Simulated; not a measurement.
## Mg30YO32: geometry relaxation (part 1 of 3)

- system: Mg30YO32 (defect cell, 63 atoms in the cell)
- method: DFT, PBEsol, PAW, plane waves

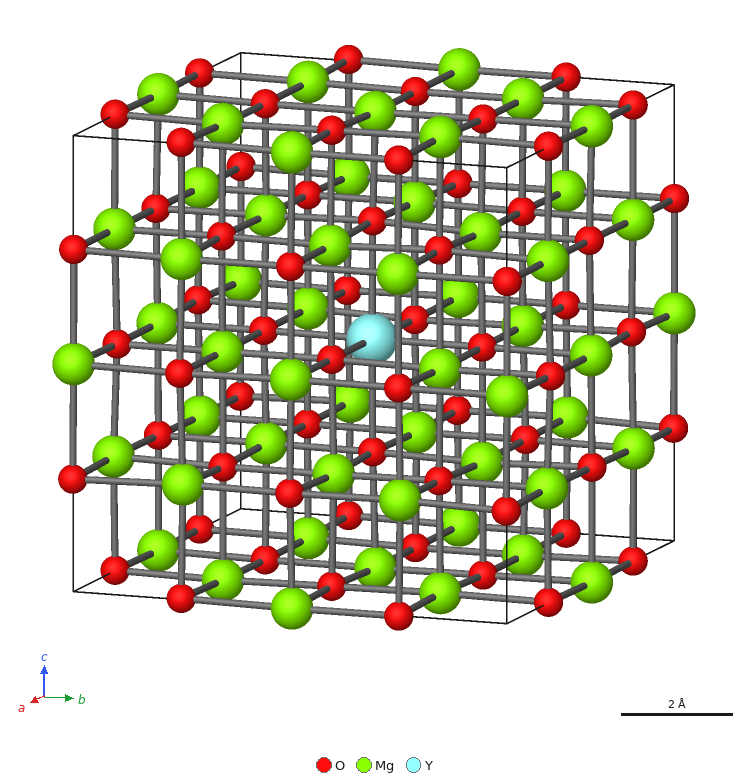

**Figure 1.** The starting structure (ball-and-stick view of the cell of the calculation, seen slightly off an axis). Near neighbours in the crystal (not all of them lie inside the picture): O has 5 Mg at 2.07 to 2.16 Å; O has 6 Mg at 2.03 to 2.19 Å; O has 5 Mg at 2.02 to 2.16 Å and 1 Y at 2.08 to 2.18 Å; Mg has 6 O at 2.02 to 2.19 Å; Y has 6 O at 2.08 to 2.18 Å.

Input file
```yaml
crystal:
  lattice:
    - [8.428808, 0.000000, 0.000000]
    - [0.000000, 8.428808, 0.000000]
    - [0.000000, 0.000000, 8.428808]
  atoms:
    - { symbol: O, position: [0.245038, 0.000214, 0.000120], spin: 0.077 }
    - { symbol: O, position: [0.247594, 0.997234, 0.503030] }
    - { symbol: O, position: [0.250165, 0.499827, 0.995454] }
    - { symbol: O, position: [0.253622, 0.499430, 0.496069], spin: 0.077 }
    - { symbol: O, position: [0.750191, 0.999996, 0.001534], spin: 0.077 }
    - { symbol: O, position: [0.748063, 0.003951, 0.497774] }
    - { symbol: O, position: [0.747606, 0.499030, 0.000941] }
    - { symbol: O, position: [0.748695, 0.499127, 0.498942], spin: 0.077 }
    - { symbol: O, position: [0.002195, 0.249905, 0.003194], spin: 0.077 }
    - { symbol: O, position: [0.008262, 0.248802, 0.497820] }
    - { symbol: O, position: [0.999088, 0.750688, 0.998988], spin: 0.077 }
    - { symbol: O, position: [0.995919, 0.749156, 0.498705] }
    - { symbol: O, position: [0.502254, 0.250908, 0.997042] }
    - { symbol: O, position: [0.503288, 0.247619, 0.500047], spin: 0.077 }
    - { symbol: O, position: [0.499243, 0.752293, 0.998189] }
    - { symbol: O, position: [0.500745, 0.751154, 0.498319], spin: 0.077 }
    - { symbol: O, position: [0.003036, 0.000004, 0.247440], spin: 0.077 }
    - { symbol: O, position: [0.997898, 0.000255, 0.750077], spin: 0.077 }
    - { symbol: O, position: [0.002113, 0.500454, 0.251358] }
    - { symbol: O, position: [0.998124, 0.500966, 0.748027] }
    - { symbol: O, position: [0.497368, 0.002439, 0.251944] }
    - { symbol: O, position: [0.504693, 0.999429, 0.750453] }
    - { symbol: O, position: [0.500020, 0.497780, 0.250789], spin: 0.077 }
    - { symbol: O, position: [0.496390, 0.496300, 0.756675], spin: 0.077 }
    - { symbol: O, position: [0.246249, 0.249067, 0.248179] }
    - { symbol: O, position: [0.245760, 0.249530, 0.750763] }
    - { symbol: O, position: [0.246632, 0.752907, 0.249681] }
    - { symbol: O, position: [0.251695, 0.746515, 0.750340] }
    - { symbol: O, position: [0.751285, 0.249735, 0.246159] }
    - { symbol: O, position: [0.749592, 0.245653, 0.751392] }
    - { symbol: O, position: [0.748708, 0.747184, 0.250156] }
    - { symbol: O, position: [0.749951, 0.748036, 0.756206] }
    - { symbol: Mg, position: [0.002568, 0.001718, 0.499744] }
    - { symbol: Mg, position: [0.000027, 0.504796, 0.998844] }
    - { symbol: Mg, position: [0.996893, 0.501348, 0.499916] }
    - { symbol: Mg, position: [0.496294, 0.001942, 0.999280] }
    - { symbol: Mg, position: [0.498133, 0.000927, 0.497418] }
    - { symbol: Mg, position: [0.501831, 0.504893, 0.996697] }
    - { symbol: Mg, position: [0.249343, 0.252240, 0.998925] }
    - { symbol: Mg, position: [0.248979, 0.251744, 0.502319] }
    - { symbol: Mg, position: [0.252365, 0.749351, 0.996572] }
    - { symbol: Mg, position: [0.251329, 0.748235, 0.498987] }
    - { symbol: Mg, position: [0.748639, 0.248432, 0.997279] }
    - { symbol: Mg, position: [0.750433, 0.248088, 0.498508] }
    - { symbol: Mg, position: [0.750528, 0.750873, 0.004358] }
    - { symbol: Mg, position: [0.753140, 0.751032, 0.495839] }
    - { symbol: Mg, position: [0.249790, 0.002874, 0.248062] }
    - { symbol: Mg, position: [0.249751, 0.001791, 0.749596] }
    - { symbol: Mg, position: [0.247607, 0.501711, 0.248098] }
    - { symbol: Mg, position: [0.248456, 0.497670, 0.752211] }
    - { symbol: Mg, position: [0.752244, 0.997087, 0.251587] }
    - { symbol: Mg, position: [0.750931, 0.998988, 0.750302] }
    - { symbol: Mg, position: [0.750491, 0.504773, 0.246933] }
    - { symbol: Mg, position: [0.751854, 0.497129, 0.748824] }
    - { symbol: Mg, position: [0.998956, 0.252581, 0.252732] }
    - { symbol: Mg, position: [0.997891, 0.249524, 0.746673] }
    - { symbol: Mg, position: [0.996814, 0.753064, 0.253018] }
    - { symbol: Mg, position: [0.998360, 0.748258, 0.749310] }
    - { symbol: Mg, position: [0.499220, 0.252256, 0.252047] }
    - { symbol: Mg, position: [0.497693, 0.250743, 0.751808] }
    - { symbol: Mg, position: [0.503119, 0.751733, 0.245471] }
    - { symbol: Mg, position: [0.504135, 0.749003, 0.749023] }
    - { symbol: Y, position: [0.500073, 0.496287, 0.498168], spin: 0.077 }
  symmetry: { detect: false }
kpoints:
  mp_grid: { grid: [1, 1, 1], shift: [0.25, 0.25, 0.25] }
hamiltonian:
  xc: pbesol
magnetization:
  spin_polarized: true
scf:
  occupations: { method: fermi_dirac, width: 0.01 }
relax:
  f_tol: 0.03
  max_steps: 80
  escape_saddle: false
  adjacent_minimum: "off"
output:
  forces: true
  eigenvalues: true
  populations: true
```

Launch command:
```bash
dft run in.yaml --threads 8 --pin off --max-ram 15200MiB --runs-dir r --events-out ev --progress --plain
```

Output
```
Pseudopotentials: kind: paw
Functional definition: PBEsol
  exchange = pbesol_x
  correlation = pbesol_c
Crystal: 63 atoms, lattice volume = 598.823 Å³
Basis set: ecut = 420 eV, 11753 PW (Γ), exchange–correlation on 120×120×120 points (8 copies of the dense FFT grid, shifted against one another)
Bands: 316, of which v1, the nominal top of the filled ones, is band 252 counted from 1 (251 counted from 0)
Symmetry: 1 space group operations
k-points: 1
Non-local potential: O, projectors of the file, l = 0: 2, l = 1: 2, l = 2: 1
Non-local potential: Mg, projectors of the file, l = 0: 3, l = 1: 2, l = 2: 1
Non-local potential: Y, projectors of the file, l = 0: 3, l = 1: 2, l = 2: 2, l = 3: 1
PAW form: soft (Blöchl's): semilocal exchange-correlation on the pseudo side does not see the compensation charge
PAW frozen core: O, regenerated for the run's functional, and the local potential with it (the file was generated under x = pbe(κ = 0.804, μ = 0.2195149727645171), c = pbe(β = 0.06672455060314922))
PAW frozen core: Mg, regenerated for the run's functional, and the local potential with it (the file was generated under x = pbe(κ = 0.804, μ = 0.2195149727645171), c = pbe(β = 0.06672455060314922))
PAW frozen core: Y, regenerated for the run's functional, and the local potential with it (the file was generated under x = pbe(κ = 0.804, μ = 0.2195149727645171), c = pbe(β = 0.06672455060314922))
PAW one-centre angular grid: O, 110 points (default); XC on 64 Gauss nodes
PAW one-centre angular grid: Mg, 110 points (default); XC on 64 Gauss nodes
PAW one-centre angular grid: Y, 590 points (default); XC on 64 Gauss nodes
Initial density: superposition of atomic densities (chi_scale 0.1, normalization cell, long waves kept (reshape's long-wave potential 0.31 eV rms))
Starting moments: Σ|m| = 1.001 μB on 13 of 63 sites
Initial wavefunctions: pseudopotential atomic-orbital guess
Functional: x = pbesol(κ = 0.804, μ = 0.12345679012345678), c = pbesol(β = 0.046)
SCF iter   1: F=—  HF=-79176.399850 eV  |F-HF|=—  |Δ(HF+E_count)|=         —  Δρ=4.19e-2 (↑4.12e-2 ↓4.19e-2)  dr2=3.01e1  dr2_m=1.20e-1  M=1.000 μB ∫|m|=1.092 μB  β_m=0.30  ethr=3.10e-3  ⟨swp⟩=6.0  Hψ=2704  notcnv=0  defer=30
Mixer restart at iter 1: flushing history
preconditioner: auto → Kerker (q_TF=auto, 2.650 Å⁻¹)  [metal: Δε(μ)=0.010 eV  Ē_g=14.966 eV  σ=0.010 eV  W_gap=0.25  n_scr=178 (ndim 8)  ℏωp=24.2 eV  f_vac=0.001  D(μ)=46.78/eV (n_scr^D=514)]
spin=Collinear: Kerker preconditioning applied to the charge; magnetization (m = ρ↑ − ρ↓) channel mixes plain (no charge-response kernel on spin).
SCF iter   2: F=—  HF=-79175.570876 eV  |F-HF|=—  |Δ(HF+E_count)|=   8.29e-1  Δρ=2.73e-2 (↑2.66e-2 ↓2.73e-2)  dr2=1.37e1  dr2_m=7.17e-2  M=1.000 μB ∫|m|=1.084 μB  β_m=0.54  ethr=3.10e-3  ⟨swp⟩=2.0  Hψ=746  notcnv=0  defer=120
SCF iter   3: F=—  HF=-79187.723968 eV  |F-HF|=—  |Δ(HF+E_count)|=    1.22e1  Δρ=1.05e-2 (↑1.04e-2 ↓1.05e-2)  dr2=2.94e0  dr2_m=7.24e-3  M=1.000 μB ∫|m|=1.078 μB  β_m=0.77  ethr=2.71e-3  ⟨swp⟩=3.0  Hψ=1084  notcnv=0  defer=120
SCF iter   4: F=—  HF=-79190.452625 eV  |F-HF|=—  |Δ(HF+E_count)|=    2.73e0  Δρ=3.07e-3 (↑3.02e-3 ↓3.07e-3)  dr2=3.15e-1  dr2_m=5.82e-4  M=1.000 μB ∫|m|=1.082 μB  β_m=0.88  ethr=5.85e-4  ⟨swp⟩=2.0  Hψ=998  notcnv=0  defer=120
SCF iter   5: F=—  HF=-79190.482133 eV  |F-HF|=—  |Δ(HF+E_count)|=   2.95e-2  Δρ=1.30e-3 (↑1.19e-3 ↓1.30e-3)  dr2=1.14e-1  dr2_m=7.27e-4  M=1.000 μB ∫|m|=1.085 μB  β_m=0.92  ethr=6.27e-5  ⟨swp⟩=2.0  Hψ=894  notcnv=0  defer=120
SCF iter   6: F=—  HF=-79190.475299 eV  |F-HF|=—  |Δ(HF+E_count)|=         —  Δρ=9.99e-4 (↑7.64e-4 ↓9.99e-4)  dr2=6.75e-2  dr2_m=8.58e-4  M=1.000 μB ∫|m|=1.085 μB  β_m=0.92  ethr=2.27e-5  ⟨swp⟩=2.0  Hψ=771  notcnv=0  defer=120
Mixer restart at iter 6: flushing history
SCF iter   7: F=—  HF=-79190.469692 eV  |F-HF|=—  |Δ(HF+E_count)|=   5.61e-3  Δρ=5.36e-4 (↑5.36e-4 ↓5.26e-4)  dr2=4.13e-2  dr2_m=4.27e-5  M=1.000 μB ∫|m|=1.085 μB  β_m=0.96  ethr=1.34e-5  ⟨swp⟩=2.0  Hψ=692  notcnv=0  defer=120
SCF iter   8: F=—  HF=-79190.464927 eV  |F-HF|=—  |Δ(HF+E_count)|=   4.77e-3  Δρ=5.93e-4 (↑4.98e-4 ↓5.93e-4)  dr2=2.53e-2  dr2_m=2.15e-4  M=1.000 μB ∫|m|=1.084 μB  β_m=0.93  ethr=8.21e-6  ⟨swp⟩=2.0  Hψ=718  notcnv=0  defer=120
SCF iter   9: F=—  HF=-79190.460162 eV  |F-HF|=—  |Δ(HF+E_count)|=   4.77e-3  Δρ=6.03e-4 (↑3.23e-4 ↓6.03e-4)  dr2=9.50e-3  dr2_m=6.89e-4  M=1.000 μB ∫|m|=1.083 μB  β_m=0.74  ethr=5.03e-6  ⟨swp⟩=2.0  Hψ=780  notcnv=0  defer=120
SCF iter  10: F=—  HF=-79190.452647 eV  |F-HF|=—  |Δ(HF+E_count)|=   7.51e-3  Δρ=1.86e-4 (↑1.86e-4 ↓1.83e-4)  dr2=3.86e-3  dr2_m=1.75e-5  M=1.000 μB ∫|m|=1.083 μB  β_m=0.97  ethr=1.89e-6  ⟨swp⟩=2.0  Hψ=747  notcnv=0  defer=120
SCF iter  11: F=—  HF=-79190.451915 eV  |F-HF|=—  |Δ(HF+E_count)|=   7.32e-4  Δρ=4.70e-4 (↑1.47e-4 ↓4.70e-4)  dr2=1.16e-3  dr2_m=3.73e-4  M=1.000 μB ∫|m|=1.083 μB  β_m=0.98  ethr=7.68e-7  ⟨swp⟩=2.0  Hψ=831  notcnv=0  defer=120
SCF iter  12: F=—  HF=-79190.452234 eV  |F-HF|=—  |Δ(HF+E_count)|=   3.19e-4  Δρ=1.26e-4 (↑9.92e-5 ↓1.26e-4)  dr2=3.05e-4  dr2_m=1.65e-5  M=1.000 μB ∫|m|=1.083 μB  β_m=0.99  ethr=2.31e-7  ⟨swp⟩=2.5  Hψ=844  notcnv=0  defer=120
SCF iter  13: F=—  HF=-79190.452172 eV  |F-HF|=—  |Δ(HF+E_count)|=   6.14e-5  Δρ=6.08e-5 (↑5.04e-5 ↓6.08e-5)  dr2=7.92e-5  dr2_m=1.63e-6  M=1.000 μB ∫|m|=1.083 μB  β_m=0.93  ethr=6.06e-8  ⟨swp⟩=2.0  Hψ=874  notcnv=0  defer=120
SCF iter  14: F=—  HF=-79190.452164 eV  |F-HF|=—  |Δ(HF+E_count)|=   8.33e-6  Δρ=3.77e-5 (↑1.67e-5 ↓3.77e-5)  dr2=1.55e-5  dr2_m=2.41e-6  M=1.000 μB ∫|m|=1.083 μB  β_m=0.97  ethr=1.57e-8  ⟨swp⟩=2.0  Hψ=840  notcnv=0  defer=120
SCF iter  15: F=—  HF=-79190.452165 eV  |F-HF|=—  |Δ(HF+E_count)|=   7.11e-7  Δρ=2.54e-5 (↑1.26e-5 ↓2.54e-5)  dr2=8.44e-6  dr2_m=1.12e-6  M=1.000 μB ∫|m|=1.083 μB  β_m=0.98  ethr=3.09e-9  ⟨swp⟩=2.0  Hψ=836  notcnv=0  defer=120
SCF iter  16: F=—  HF=-79190.452163 eV  |F-HF|=—  |Δ(HF+E_count)|=   1.98e-6  Δρ=1.37e-5 (↑8.51e-6 ↓1.37e-5)  dr2=2.15e-6  dr2_m=2.42e-7  M=1.000 μB ∫|m|=1.083 μB  β_m=0.96  ethr=1.68e-9  ⟨swp⟩=2.5  Hψ=838  notcnv=0  defer=120
SCF iter  17: F=—  HF=-79190.452163 eV  |F-HF|=—  |Δ(HF+E_count)|=   6.47e-7  Δρ=1.41e-5 (↑5.57e-6 ↓1.41e-5)  dr2=1.11e-6  dr2_m=3.37e-7  M=1.000 μB ∫|m|=1.083 μB  β_m=0.98  ethr=4.27e-10  ⟨swp⟩=2.0  Hψ=872  notcnv=0  defer=120
SCF iter  18: F=—  HF=-79190.452164 eV  |F-HF|=—  |Δ(HF+E_count)|=   3.75e-7  Δρ=3.06e-5 (↑3.95e-6 ↓3.06e-5)  dr2=6.85e-6  dr2_m=1.34e-6  M=1.000 μB ∫|m|=1.083 μB  β_m=0.99  ethr=2.20e-10  ⟨swp⟩=10.0  Hψ=3155  notcnv=0
SCF iter  19: F=—  HF=-79190.452164 eV  |F-HF|=—  |Δ(HF+E_count)|=   9.47e-8  Δρ=2.41e-5 (↑1.45e-6 ↓2.41e-5)  dr2=4.55e-6  dr2_m=7.91e-7  M=1.000 μB ∫|m|=1.083 μB  β_m=1.00  ethr=2.20e-10  ⟨swp⟩=2.0  Hψ=885  notcnv=0
SCF iter  20: F=-79190.452163 eV  HF=-79190.452164 eV  |F-HF|=2.50e-7  |Δ(HF+E_count)|=   9.41e-8  Δρ=5.95e-6 (↑1.03e-6 ↓5.95e-6)  dr2=3.09e-7  dr2_m=5.24e-8  M=1.000 μB ∫|m|=1.083 μB  ethr=2.20e-10  ⟨swp⟩=2.0  Hψ=1058  notcnv=0
relax step   1: F+E_penalty+E_count = -79190.45216332 eV  Δ(F+E_penalty+E_count) = +0.000e0 eV  max|allowed force component| = 2.042e0 eV/Å  Δτ_max = 0.0000 Å  (20 SCF iters, dr2 threshold 2.25e-5 eV, accepted)
Initial density: handed on by an earlier stage of this run
Starting moments: Σ|m| = 1.001 μB on 13 of 63 sites; this step starts from the density that it was given
Initial wavefunctions: those handed on with the density
preconditioner: auto → Kerker (q_TF=auto, 2.294 Å⁻¹)  [metal: Δε(μ)=0.002 eV  Ē_g=15.851 eV  σ=0.010 eV  W_gap=0.05  n_scr=122 (ndim 8)  ℏωp=24.5 eV  f_vac=0.006  D(μ)=49.86/eV (n_scr^D=618)]
spin=Collinear: Kerker preconditioning applied to the charge; magnetization (m = ρ↑ − ρ↓) channel mixes plain (no charge-response kernel on spin).
relax step   2: F+E_penalty+E_count = -79192.62604199 eV  Δ(F+E_penalty+E_count) = -2.174e0 eV  max|allowed force component| = 6.838e-1 eV/Å  Δτ_max = 0.1090 Å  (13 SCF iters, dr2 threshold 1.00e-4 eV, accepted)
preconditioner: auto → Kerker (q_TF=auto, 2.650 Å⁻¹)  [metal: Δε(μ)=0.001 eV  Ē_g=15.867 eV  σ=0.010 eV  W_gap=0.02  n_scr=178 (ndim 8)  ℏωp=24.5 eV  f_vac=0.006  D(μ)=49.97/eV (n_scr^D=618)]
spin=Collinear: Kerker preconditioning applied to the charge; magnetization (m = ρ↑ − ρ↓) channel mixes plain (no charge-response kernel on spin).
```

Run time: a run of the PBEsol relaxation behind this (63 atoms in its input) took 8.3 s (wall time) on one NVIDIA GB200 GPU, with 8 threads of Arm Neoverse V2. The host was shared with other jobs. The program was a development build.
